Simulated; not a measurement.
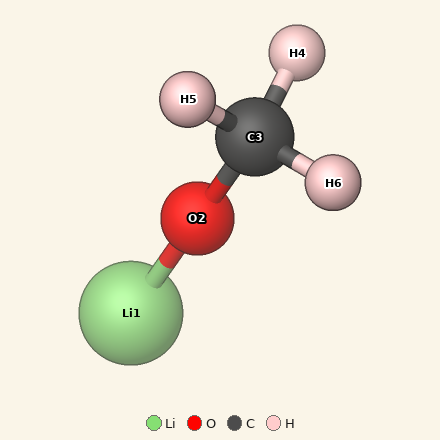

The system is CH₃LiO (SMILES [Li][O]C) with the probe H2; the picture shows it without the atoms that are moved over the map. The probe is moved over a plane parallel to the molecule's main plane, 2.89 Å above it. First axis: x of the probe's H atom. Second axis: y of the probe's H atom. Nothing is relaxed (molecule and probe rigid, the probe upright with H nearest the plane). The grid has 11 × 9 points. Energies: cm⁻¹, counted from molecule and probe far apart, each relaxed in its own basis (no counterpoise correction). These are results of an electronic-structure code, RKS wB97M-V/def2-SVPD, not measurements.

Range: x of the probe's H atom from −3.25 to 3.25 Å; y of the probe's H atom from −2.60 to 2.60 Å.

What will the energy surface look like?

The lowest grid point is at x of the probe's H atom = 0.00 Å, y of the probe's H atom = 0.00 Å, −422 cm⁻¹ from molecule and probe far apart, each relaxed in its own basis (no counterpoise correction). The bottom of the well lies between grid points, at about x of the probe's H atom = 0.23 Å, y of the probe's H atom = −0.04 Å, about 11 cm⁻¹ lower on the interpolated surface. It is the only kind of minimum in the scanned range. The highest grid point, x of the probe's H atom = −2.60 Å, y of the probe's H atom = 0.00 Å, lies 422 cm⁻¹ above the lowest. Fitted over the points near the minimum, the curvatures are about 0.022 and 0.045 eV/Å² along the soft and the stiff direction.

| y of the probe's H atom ↓, x of the probe's H atom → | −3.25 | −2.60 | −1.95 | −1.30 | −0.65 | 0.00 | 0.65 | 1.30 | 1.95 | 2.60 | 3.25 |
| --- | --- | --- | --- | --- | --- | --- | --- | --- | --- | --- | --- |
| 2.60 | −36 | −44 | −58 | −81 | −110 | −134 | −142 | −135 | −115 | −91 | −67 |
| 1.95 | −36 | −41 | −60 | −101 | −159 | −206 | −221 | −204 | −170 | −130 | −94 |
| 1.30 | −29 | −27 | −48 | −115 | −215 | −294 | −309 | −273 | −219 | −166 | −122 |
| 0.65 | −20 | −8 | −29 | −122 | −269 | −379 | −380 | −308 | −230 | −179 | −140 |
| 0.00 | −16 | 1 | −20 | −124 | −295 | −422 | −404 | −291 | −190 | −152 | −137 |
| −0.65 | −20 | −9 | −30 | −125 | −278 | −392 | −373 | −255 | −158 | −128 | −127 |
| −1.30 | −29 | −28 | −50 | −120 | −228 | −308 | −302 | −224 | −159 | −142 | −128 |
| −1.95 | −36 | −41 | −61 | −105 | −168 | −218 | −224 | −192 | −162 | −147 | −120 |
| −2.60 | −36 | −44 | −59 | −83 | −115 | −142 | −152 | −145 | −131 | −115 | −90 |

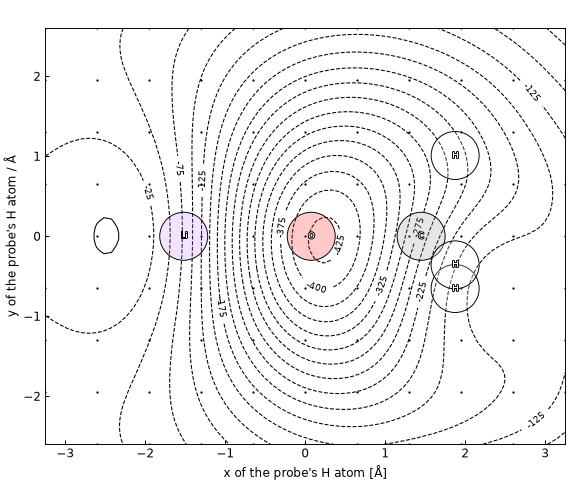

The picture shows contour lines labelled in cm⁻¹, dots at the grid points, labelled circles for the molecule's atoms, projected on the plane. Between grid points the surface is interpolated.

Time for the 99 points that were run: 11 min on 1 thread of Intel(R) Xeon(R) Platinum 8488C (Sapphire Rapids), on a shared host.
